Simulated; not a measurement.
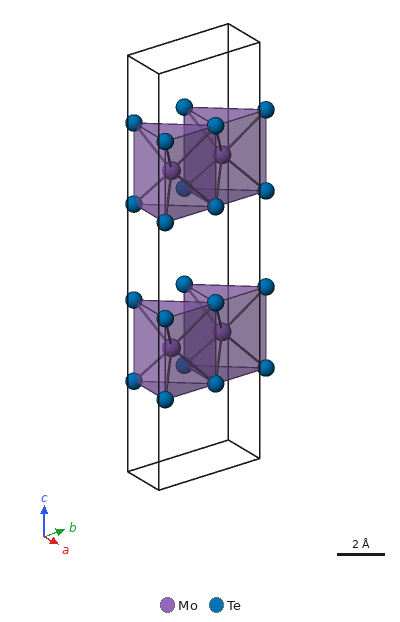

The structure as given in the input (polyhedral view of the 1 × 2 repeat of the cell, with the vacuum cut short, seen slightly off an axis; polyhedra are completed across the faces of the cell). An atom can appear more than once, as a periodic image.

**Single-point calculation, with input and output: MoTe₂**

- system: MoTe₂ (slab, 6 atoms in the cell)
- method: DFT, HSE06, plane waves, PAW (unnamed code)

The run did not end well. The geometry comes from this level: r2scan-rvv10.

Input
```yaml
crystal:
  lattice:
    - [3.5382823658, 0.0, 0.0]
    - [-1.7691411829, 3.0642424145, 0.0]
    - [0.0, 0.0, 45.5343651168]
  atoms:
    - { symbol: Mo, position: [0.3333333333, 0.6666666667, 0.2213488981] }
    - { symbol: Te, position: [0.6666666667, 0.3333333333, 0.260797861] }
    - { symbol: Te, position: [0.6666666667, 0.3333333333, 0.1819422956] }
    - { symbol: Mo, position: [0.3333333333, 0.6666666667, 0.3935712821] }
    - { symbol: Te, position: [0.6666666667, 0.3333333333, 0.4329778846] }
    - { symbol: Te, position: [0.6666666667, 0.3333333333, 0.3541223192] }
  periodic: [true, true, false]
kpoints:
  mp_grid: { grid: [6, 6, 1] }
  band_path:
    path: [[0.0, 0.0, 0.0], [0.5, 0.0, 0.0], [0.3333333333, 0.3333333333, 0.0]]
    npoints: 1
hamiltonian:
  xc: hse06
scf:
  occupations: { method: fixed }
  n_extra_bands: 5
output:
  forces: true
  stress: true
  eigenvalues: true
```

Hardware: 4 threads of Arm Neoverse V2, 24 GiB of memory available, shared host.

Run as:
```bash
dft run input.yaml --threads 4 --pin off --max-ram 5529MiB --backend cpu --events-out ev --progress --plain --runs-dir out
```

Output
```
Warning: crystal.periodic: the lattice vector that does not repeat stood 0.000° off the slab's normal, 45.534 Å along it as the deck builds it. The run solves the slab on a vector along the normal, 46.661 Å long, with every atom where it was (on the deck's vector they left 34.10 Å outside them, and the widest stretch free of ions among them is 4.25 Å). A fractional position that the run reports is one of the run's cell, which starts as this one, and not of the deck's: it goes into a deck with that cell's vectors. The slab on that cell runs as it stands in a deck that lists each atom with its symbol and moment, types crystal.periodic and leaves out crystal.checkpoint, crystal.saddle_side, crystal.structure_sha256, crystal.space_group, crystal.setting, crystal.reduce_to_primitive, crystal.supercell, crystal.defects and each atom's wyckoff. Where those keys changed the vectors of the plane, lay the indices of each lattice_plane and lattice_line anew on these rows. Along the normal they count this vector already. An outside_sphere can name other atoms there (type this run's as sites). In the order of the run's atom list the slab is: crystal.lattice: [[3.5382823658, 0.0, 0.0], [-1.7691411829, 3.0642424145, 0.0], [0.0, -0.0, 46.661492333673884]]; position: [0.3333333332999999, 0.6666666667, 0.21600212595457702]; position: [0.6666666667, 0.3333333333, 0.2544981832028658]; position: [0.6666666667, 0.3333333333, 0.17754740587369602]; position: [0.3333333332999999, 0.6666666667, 0.3840644086236296]; position: [0.6666666667, 0.3333333333, 0.4225191287045106]; position: [0.6666666667, 0.3333333333, 0.3455683513753409];
Warning: output.stress: scf.convergence.dr2_threshold = 1e-7 eV (the SCF's general default) is looser than the 6e-10 eV advised for a printed stress (1e-10 eV for each atom of the cell: 6). What an SCF threshold leaves in a stress goes as its square root, and in the free energy as the threshold itself, and one threshold admits the most on a small cell: of the crystals measured, under no hybrid functional and no lock of the moments, on runs that ended without the residual-converged pass, on stresses that held no estimate of that error, the worst erred by over 100 MPa in a component at 1e-7 eV an atom and by under 5 at 1e-10. Set scf.convergence.dr2_threshold to 6e-10 eV or tighter. The threshold is an SCF's pass mark: one that does not reach it within its budget of iterations ends unconverged, or closes short of it on a stop that the run arms, and scf.convergence.dr2_threshold's page says what that costs each kind of run
Warning: output.stress: scf.exx.energy_threshold = 1e-6 eV is looser than the 6e-8 eV advised for a stress under a hybrid functional (1e-8 eV for each atom of the cell: 6). Every SCF of the exchange loop can meet its threshold on dr2 while the loop round them stops early: no threshold on dr2 bounds what that leaves in the stress. Set scf.exx.energy_threshold to 6e-8 eV or tighter. The threshold is the loop's pass mark: a loop that does not reach it within its budget of cycles ends unconverged, and scf.exx.energy_threshold's page has the law
crystal.periodic: the lattice vector that does not repeat stood 0.000° off the slab's normal, 45.534 Å along it as the deck builds it. The run solves the slab on a vector along the normal, 46.661 Å long, with every atom where it was (on the deck's vector they left 34.10 Å outside them, and the widest stretch free of ions among them is 4.25 Å). A fractional position that the run reports is one of the run's cell, which starts as this one, and not of the deck's: it goes into a deck with that cell's vectors. The slab on that cell runs as it stands in a deck that lists each atom with its symbol and moment, types crystal.periodic and leaves out crystal.checkpoint, crystal.saddle_side, crystal.structure_sha256, crystal.space_group, crystal.setting, crystal.reduce_to_primitive, crystal.supercell, crystal.defects and each atom's wyckoff. Where those keys changed the vectors of the plane, lay the indices of each lattice_plane and lattice_line anew on these rows. Along the normal they count this vector already. An outside_sphere can name other atoms there (type this run's as sites). In the order of the run's atom list the slab is: crystal.lattice: [[3.5382823658, 0.0, 0.0], [-1.7691411829, 3.0642424145, 0.0], [0.0, -0.0, 46.661492333673884]]; position: [0.3333333332999999, 0.6666666667, 0.21600212595457702]; position: [0.6666666667, 0.3333333333, 0.2544981832028658]; position: [0.6666666667, 0.3333333333, 0.17754740587369602]; position: [0.3333333332999999, 0.6666666667, 0.3840644086236296]; position: [0.6666666667, 0.3333333333, 0.4225191287045106]; position: [0.6666666667, 0.3333333333, 0.3455683513753409];
scf.n_extra_bands = 5 over 46 filled bands (N_el = 92.0): the run solves 51 bands
Engine: dft, aarch64-unknown-linux-gnu
Pseudopotentials: kind: paw
Pseudopotential: Mo, paw, valence charge 14, recommended cutoff 420 eV (normal), Mo.paw
Pseudopotential: Te, paw, valence charge 16, recommended cutoff 420 eV (normal), Te.paw
Functional definition: HSE06
  parameter a = 0.25
  parameter omega = 0.11/bohr
  exchange = pbe_x - a*pbe_x_sr(omega) + a*exact_x_sr(omega)
  correlation = pbe_c
davidson cushion auto → on  (no smearing: the cushion is to keep the highest requested band from converging to the state above it; pin scf.eigensolver.cushion to override)
Crystal: 6 atoms, lattice volume = 505.911 Å³
Basis set: ecut = 420 eV, 9773 PW (Γ), exchange–correlation on 48×48×640 points (8 copies of the dense FFT grid, shifted against one another)
Bands: 51, of which v1, the nominal top of the filled ones, is band 46 counted from 1 (45 counted from 0)
Symmetry: 12 space group operations
Space group: P-6m2 (ITA 187), of the structure as read, at distance tolerance 8.0e-5 Å
k-points: 7 of 36 (time reversal used)
Non-local potential: Mo, projectors of the file, l = 0: 3, l = 1: 2, l = 2: 2, l = 3: 1
Non-local potential: Te, projectors of the file, l = 0: 2, l = 1: 2, l = 2: 2, l = 3: 2
PAW form: soft (Blöchl's): semilocal exchange-correlation on the pseudo side does not see the compensation charge
PAW frozen core: Mo, regenerated for the run's functional, and the local potential with it (the file was generated under x = pbe(κ = 0.804, μ = 0.2195149727645171), c = pbe(β = 0.06672455060314922))
PAW frozen core: Te, regenerated for the run's functional, and the local potential with it (the file was generated under x = pbe(κ = 0.804, μ = 0.2195149727645171), c = pbe(β = 0.06672455060314922))
PAW one-centre angular grid: Mo, 590 points (default); XC on 64 Gauss nodes
PAW one-centre angular grid: Te, 590 points (default); XC on 64 Gauss nodes
Initial density: superposition of atomic densities (neutral atoms: chi_scale 0, normalization atom), corrected by the library's trained network
Initial wavefunctions: pseudopotential atomic-orbital guess
Functional: x = pbe(κ = 0.804, μ = 0.2195149727645171), c = pbe(β = 0.06672455060314922), warm-up for x = pbe(κ = 0.804, μ = 0.2195149727645171) + 0.25 (exact − pbe) at short range (hse, ω = 0.20786987370883472 Å⁻¹), c = pbe(β = 0.06672455060314922); HSE06 as pw.x's `hse` composes it (authors' and Libxc's form: `xc: wpbeh`)
SCF iter   1: F=—  HF=-37833.416819 eV  |F-HF|=—  |Δ(HF+E_count)|=         —  Δρ=2.67e-3  dr2=6.76e-2  ethr=1.77e-3  ⟨swp⟩=6.1  Hψ=1514  notcnv=0
preconditioner: auto → none  [insulator: Δε(μ)=1.088 eV  Ē_g=6.205 eV  n_scr=36 (ndim 8)  ℏωp=9.9 eV  f_vac=0.675]
SCF iter   2: F=—  HF=-37833.545669 eV  |F-HF|=—  |Δ(HF+E_count)|=   1.29e-1  Δρ=3.86e-3  dr2=1.51e0  ethr=7.35e-5  ⟨swp⟩=5.3  Hψ=1119  notcnv=0
SCF iter   3: F=—  HF=-37833.429898 eV  |F-HF|=—  |Δ(HF+E_count)|=   1.16e-1  Δρ=1.25e-3  dr2=2.29e-2  ethr=7.35e-5  ⟨swp⟩=4.3  Hψ=949  notcnv=0
iter 4 solved again at ethr=2.40e-6 eV; its pass at ethr=2.49e-5 eV (dr2=2.21e-3 eV) is discarded
SCF iter   4: F=—  HF=-37833.432027 eV  |F-HF|=—  |Δ(HF+E_count)|=   2.13e-3  Δρ=4.30e-4  dr2=2.31e-3  ethr=2.40e-6  ⟨swp⟩=3.3  Hψ=1632  notcnv=0
SCF iter   5: F=—  HF=-37833.432394 eV  |F-HF|=—  |Δ(HF+E_count)|=   3.67e-4  Δρ=4.72e-4  dr2=3.76e-3  ethr=2.40e-6  ⟨swp⟩=4.0  Hψ=906  notcnv=0
SCF iter   6: F=—  HF=-37833.432058 eV  |F-HF|=—  |Δ(HF+E_count)|=   3.36e-4  Δρ=1.59e-4  dr2=3.01e-4  ethr=2.40e-6  ⟨swp⟩=2.9  Hψ=801  notcnv=0
SCF iter   7: F=-37833.432060 eV  HF=-37833.432061 eV  |F-HF|=1.64e-6  |Δ(HF+E_count)|=   3.52e-6  Δρ=2.98e-5  dr2=5.31e-6  ethr=3.27e-7  ⟨swp⟩=3.7  Hψ=859  notcnv=0
SCF 1 stopped early in 7 iterations: F = -37833.432060 eV  dr2 = 5.31e-6
  greatest PAW one-centre occupation: 0.998 electrons in one spin orbital (limit 2), on the Mo atom at site 3 (counted from 0), in its partial waves of l = 0
Initial density: handed on by an earlier stage of this run
Initial wavefunctions: those handed on with the density
Functional: x = pbe(κ = 0.804, μ = 0.2195149727645171) + 0.25 (exact − pbe) at short range (hse, ω = 0.20786987370883472 Å⁻¹), c = pbe(β = 0.06672455060314922); HSE06 as pw.x's `hse` composes it (authors' and Libxc's form: `xc: wpbeh`)
Exchange kernel: α = 0.2500, screened, ω = 0.2079 Å⁻¹, Wigner–Seitz truncation, v(0) = 1046.1574 eV·Å³, q-mesh 6×6×1, nearest image of the exchange supercell L = 21.23 Å, pair-density grid 24×24×320, without the augmentation charges, whose exchange is taken in its separable form by FFT convolution over the k-point mesh (the finest that the files' search goes to), smooth part of the exact exchange by density-matrix convolution
Frozen-core exchange: fock
SCF iter   1: F=—  HF=-37855.143049 eV  |F-HF|=—  |Δ(HF+E_count)|=         —  Δρ=5.29e-3  dr2=3.11e-1  ethr=5.77e-8  ⟨swp⟩=9.9  Hψ=2240  notcnv=0
preconditioner: auto → none  [insulator: Δε(μ)=1.516 eV  Ē_g=7.331 eV  n_scr=36 (ndim 8)  ℏωp=9.9 eV  f_vac=0.674]
SCF iter   2: F=—  HF=-37855.278528 eV  |F-HF|=—  |Δ(HF+E_count)|=   1.35e-1  Δρ=8.27e-3  dr2=1.37e0  ethr=5.77e-8  ⟨swp⟩=7.9  Hψ=2118  notcnv=0  recentre
SCF iter   3: F=—  HF=-37855.099587 eV  |F-HF|=—  |Δ(HF+E_count)|=   1.79e-1  Δρ=2.41e-3  dr2=5.26e-2  ethr=5.77e-8  ⟨swp⟩=7.9  Hψ=2066  notcnv=0
SCF iter   4: F=—  HF=-37855.107807 eV  |F-HF|=—  |Δ(HF+E_count)|=   8.22e-3  Δρ=1.16e-3  dr2=1.25e-2  ethr=5.77e-8  ⟨swp⟩=5.9  Hψ=1666  notcnv=0
SCF iter   5: F=—  HF=-37855.105688 eV  |F-HF|=—  |Δ(HF+E_count)|=   2.12e-3  Δρ=3.25e-4  dr2=6.82e-4  ethr=5.77e-8  ⟨swp⟩=5.0  Hψ=1405  notcnv=0
SCF iter   6: F=—  HF=-37855.107879 eV  |F-HF|=—  |Δ(HF+E_count)|=   2.19e-3  Δρ=4.02e-4  dr2=2.49e-3  ethr=5.77e-8  ⟨swp⟩=5.0  Hψ=1322  notcnv=0
SCF iter   7: F=-37855.107510 eV  HF=-37855.107511 eV  |F-HF|=9.54e-7  |Δ(HF+E_count)|=   3.69e-4  Δρ=2.12e-5  dr2=6.41e-6  ethr=5.77e-8  ⟨swp⟩=4.7  Hψ=1119  notcnv=0
SCF 2 stopped early in 7 iterations: F = -37855.107510 eV  dr2 = 6.41e-6
  Residual-converged pass: ⟨swp⟩=6.4  Hψ=1540  notcnv=0  max |occ|·‖R‖ = 6.5e-6 eV (tolerance 6.7e-6 eV)  dr2=6.38e-6  dr2_onsite=1.32e-7  max |Δocc| = 0.0e0
hybrid outer 1: dexx = +2.251e-2 eV, tail = 2.40e-4 eV
Exchange kernel: α = 0.2500, screened, ω = 0.2079 Å⁻¹, Wigner–Seitz truncation, v(0) = 1046.1574 eV·Å³, q-mesh 6×6×1, nearest image of the exchange supercell L = 21.23 Å, pair-density grid 24×24×320, without the augmentation charges, whose exchange is taken in its separable form by FFT convolution over the k-point mesh (the finest that the files' search goes to), smooth part of the exact exchange by density-matrix convolution
Frozen-core exchange: fock
SCF iter   1: F=—  HF=-37855.107682 eV  |F-HF|=—  |Δ(HF+E_count)|=         —  Δρ=2.38e-5  dr2=3.34e-6  ethr=1.31e-6  ⟨swp⟩=2.3  Hψ=793  notcnv=0
preconditioner: auto → none  [insulator: Δε(μ)=1.497 eV  Ē_g=7.241 eV  n_scr=36 (ndim 8)  ℏωp=9.9 eV  f_vac=0.674]
SCF iter   2: F=—  HF=-37855.107687 eV  |F-HF|=—  |Δ(HF+E_count)|=   5.05e-6  Δρ=1.60e-5  dr2=1.25e-6  ethr=3.06e-9  ⟨swp⟩=4.3  Hψ=1295  notcnv=0
SCF iter   3: F=—  HF=-37855.107687 eV  |F-HF|=—  |Δ(HF+E_count)|=   4.00e-7  Δρ=6.48e-6  dr2=1.69e-7  ethr=1.25e-9  ⟨swp⟩=3.0  Hψ=867  notcnv=0
SCF iter   4: F=—  HF=-37855.107687 eV  |F-HF|=—  |Δ(HF+E_count)|=   4.90e-7  Δρ=2.20e-6  dr2=2.32e-8  ethr=1.26e-10  ⟨swp⟩=5.0  Hψ=1093  notcnv=0  defer=1
SCF iter   5: F=—  HF=-37855.107687 eV  |F-HF|=—  |Δ(HF+E_count)|=   2.26e-9  Δρ=4.65e-7  dr2=8.26e-9  ethr=2.17e-11  ⟨swp⟩=3.0  Hψ=857  notcnv=0
SCF iter   6: F=—  HF=-37855.107687 eV  |F-HF|=—  |Δ(HF+E_count)|=   5.90e-8  Δρ=4.76e-7  dr2=3.73e-9  ethr=2.73e-12 (applied; sched 1.00e-12)  ⟨swp⟩=6.4  Hψ=1169  notcnv=0
SCF iter   7: F=-37855.107687 eV  HF=-37855.107687 eV  |F-HF|=5.60e-10  |Δ(HF+E_count)|=   7.84e-9  Δρ=2.42e-7  dr2=4.92e-10  ethr=2.25e-12 (applied; sched 1.00e-12)  ⟨swp⟩=6.3  Hψ=947  notcnv=0
SCF 3 converged in 7 iterations: F = -37855.107687 eV  dr2 = 4.92e-10
  Residual-converged pass: ⟨swp⟩=4.0  Hψ=927  notcnv=0  max |occ|·‖R‖ = 7.6e-7 eV (tolerance 7.7e-7 eV)  dr2=4.86e-10  dr2_onsite=1.21e-11  max |Δocc| = 0.0e0
```

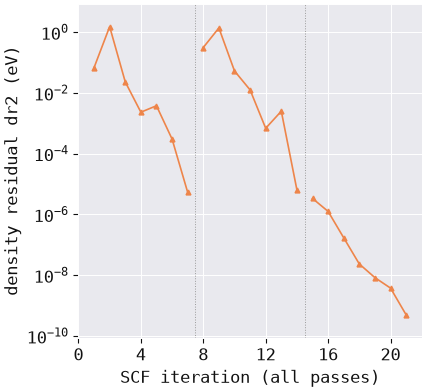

Convergence of the self-consistent field: density residual dr2 against the SCF iteration. The run starts with a semilocal functional; after that each stretch between dotted lines is one SCF of the hybrid functional between two exact rebuilds of the exchange operator by the outer loop. Early passes are stopped at a loose threshold. The passes take 7, 7 and 7 iterations.

```
hybrid outer 2: dexx = +7.401e-6 eV, tail = 4.36e-8 eV, Δε = 1.85e-3 eV (about 5.00e-5 eV left of the loop's levels), ΔF = 2.53e-3 eV/Å (tail 6.93e-4)
NSCF: frozen V_eff on 3 k-points
```

What the run reported

```tsv
quantity	value
outcome	stopped at the time limit
wall time	9.6 min (CPU time 37 min)
peak memory	3.9 GiB
```

Diagnosis

The run was cut off by its time limit, so the output is incomplete. Notes on the run: the exchange loop's threshold is looser than advised for the stress; the SCF threshold is looser than advised for the printed stress.
